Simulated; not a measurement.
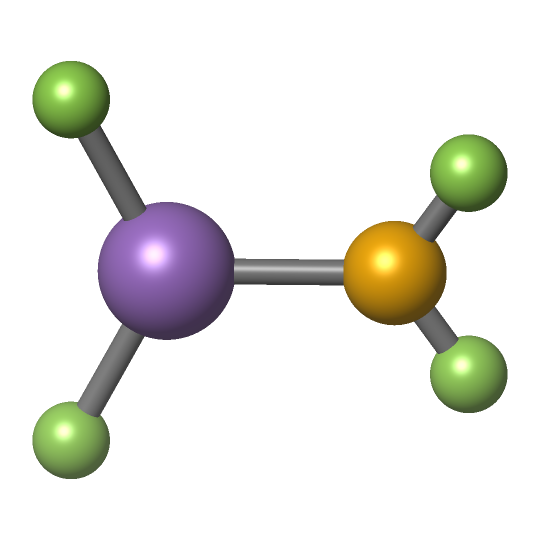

Figure made from data computed with an electronic-structure code.

Ball-and-stick drawing of a structure. Every bond is drawn as one stick, whatever its order. Colours: aluminium purple, hydrogen green, nitrogen orange.

What is the molecular formula?

Answer. AlH4N, 6 atoms: 1 aluminium, 4 hydrogen and 1 nitrogen.

How many atoms are distinct by symmetry?

Answer. 4: 1 Al, 2 H, 1 N, 2 H.

What is the point group of this geometry?

Answer. C2v.

The PBE0-D4/def2-TZVP relaxation behind this (6 atoms in its input) needed 3.1 s on 4 threads of Intel Xeon Platinum 8375C. The host was shared, and the program was a development build.
